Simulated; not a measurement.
# Electronic density of states of amorphous 41In₂O₃-59Ga₂O₃ (mol %)

Amorphous 41In₂O₃-59Ga₂O₃ (mol %). The cell has 85 atoms. It was melted and quenched with a classical force field, with Sc and Fe in place of In and Ga, then relaxed with the functional used here. Computed with PBE (a plane-wave cutoff of 420 eV and the Γ point alone). The curves show what each element contributes.

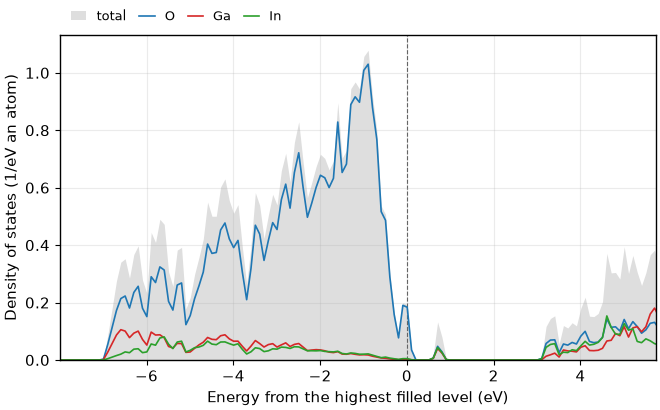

The gap between the highest filled and the lowest empty level is 0.7 eV. Only the Γ point was run; other k-points may narrow this a little. The uppermost 1.5 eV of filled states are almost all O p. The lone peak at 0.7 eV is a single level: the Γ point catches only the bottom of that band, and more k-points would fill the empty stretch above it. Gaps from PBE are as a rule too small. Spin–orbit coupling is left out. Another cell of the same composition would give somewhat different levels, above all at the edges of the gap, where single levels can stand apart from the rest.

Measured cost: 23 s on 4 threads of Arm Neoverse V2, shared host (SCF and DOS, PBE, In14Ga20O51, 85 atoms, k-mesh 1×1×1, cutoff 420 eV).
